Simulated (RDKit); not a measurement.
Property calculation, with input and output: C$_{2}$H$_{7}$BSi

C$_{2}$H$_{7}$BSi, computed with EHT (RDKit 2026.09.1).

The geometry comes from this level: GFN2-xTB.

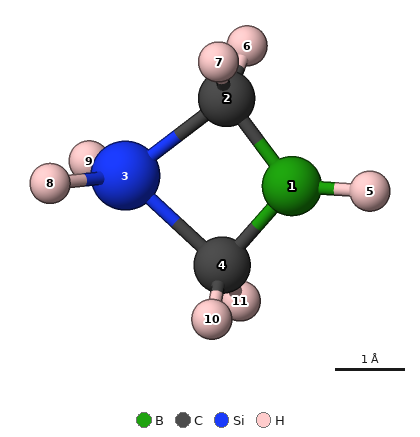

*The input geometry (ball-and-stick view, seen at a tilt; atoms are numbered from 1 in the order of the input).*

Bond lengths as drawn: B–C 1.59 Å, B–H 1.17 Å, C–H 1.09 Å, C–Si 1.92 Å and H–Si 1.47 Å.

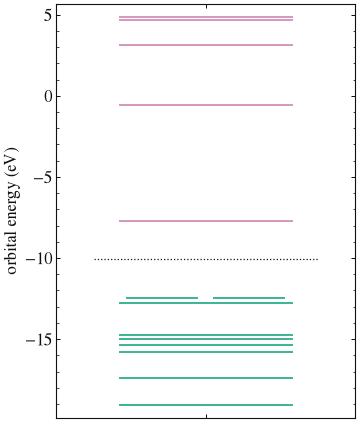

*Orbital energies near the frontier; the dotted line parts filled from empty levels, and levels within 0.02 eV of each other stand side by side.*

Highest filled −12.45 eV, lowest empty −7.72 eV, 4.73 eV apart.

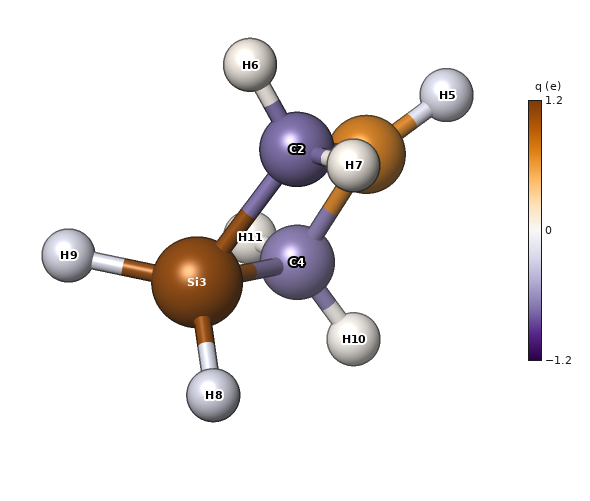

*Mulliken charges, as the colour of each atom (ball-and-stick view, seen at an oblique angle; atoms are numbered from 1 in the order of the input).*

By element: B +0.79, C −0.73, Si +1.12 and H −0.21 to +0.05 e.

These pictures come from the run below.

Input file (job.py):
```python
import json
import numpy as np
from rdkit import Chem
from rdkit.Chem import AllChem
from rdkit.Chem import rdDetermineBonds
from rdkit.Chem import rdEHTTools

molecule = Chem.MolFromXYZFile("mol.xyz")
symbols = [a.GetSymbol() for a in molecule.GetAtoms()]
start = molecule.GetConformer().GetPositions().copy()

ok, res = rdEHTTools.RunMol(molecule, keepOverlapAndHamiltonianMatrices=True)
if not ok:
    raise RuntimeError("the extended Hueckel run failed")
eps = np.array(res.GetOrbitalEnergies())
nel = res.numElectrons
homo = (nel + 1) // 2 - 1
print(f"{res.numOrbitals} orbitals, {nel} valence electrons, sum of one-electron energies {res.totalEnergy:.4f} eV")
for i in range(max(0, homo - 3), min(len(eps), homo + 4)):
    print(f"{i + 1:4d} {eps[i]:10.4f} eV", "(HOMO)" if i == homo else "(LUMO)" if i == homo + 1 else "")
q = np.array(res.GetAtomicCharges())
print("Mulliken charges:", " ".join(f"{a}{i + 1}={c:+.3f}" for i, (a, c) in enumerate(zip(symbols, q))))
op = res.GetReducedOverlapPopulationMatrix()
pairs = [(k, i, op[i * (i + 1) // 2 + k]) for i in range(len(symbols)) for k in range(i) if abs(op[i * (i + 1) // 2 + k]) > 0.1]
print("reduced overlap populations above 0.1")
for k, i, p in pairs:
    print(f"  {symbols[k]}{k + 1}-{symbols[i]}{i + 1} {p:7.3f}")
json.dump(dict(symbols=symbols, start=start.tolist(), energy=res.totalEnergy * 23.060548, homo=eps[homo], lumo=eps[homo + 1] if homo + 1 < len(eps) else None, orbital_energies=eps.round(4).tolist(), charges_mulliken=q.tolist(), bond_orders=[[k + 1, i + 1, round(p, 4)] for k, i, p in pairs], nel=nel), open("results.json", "w"))
```

File mol.xyz:
```
11

B     -0.121470     0.977100    -0.769530
C      0.486460     0.912620     0.696190
Si     0.128590    -0.972570     0.761640
C     -0.540590    -0.539390    -0.985510
H     -0.226890     1.890440    -1.494050
H     -0.026810     1.522440     1.438710
H      1.535380     1.199600     0.767670
H      1.304790    -1.846110     0.800100
H     -0.871340    -1.404440     1.741970
H     -0.059610    -1.039460    -1.825200
H     -1.608510    -0.700230    -1.131990
```

Command:
```bash
python job.py
```

The program's output:
```
23 orbitals, 22 valence electrons, sum of one-electron energies -369.7702 eV
   8   -14.7302 eV
   9   -12.7812 eV
  10   -12.4583 eV
  11   -12.4535 eV (HOMO)
  12    -7.7200 eV (LUMO)
  13    -0.5864 eV
  14     3.1610 eV
Mulliken charges: B1=+0.792 C2=-0.734 Si3=+1.120 C4=-0.735 H5=-0.210 H6=+0.048 H7=+0.048 H8=-0.212 H9=-0.212 H10=+0.047 H11=+0.048
reduced overlap populations above 0.1
  B1-C2   0.739
  C2-Si3   0.620
  B1-C4   0.739
  C2-C4  -0.122
  Si3-C4   0.619
  B1-H5   0.798
  C2-H6   0.780
  C2-H7   0.780
  Si3-H8   0.745
  Si3-H9   0.745
  C4-H10   0.781
  C4-H11   0.779
```

Summary:

- outcome: converged
- total energy: −13.588802 hartree
- HOMO: −12.45 eV
- LUMO: −7.72 eV
- hardware: 1 thread of Intel Xeon @ 2.50GHz (Skylake/Cascade Lake), 12 GiB of memory available, shared host
- peak memory: 0.073 GiB

Cost: the RDKit run behind this (11 atoms in its input) took 0.28 s of wall time on one thread of Intel Xeon Platinum 8175M (Skylake/Cascade Lake). The machine was shared with other jobs, which can slow a run.
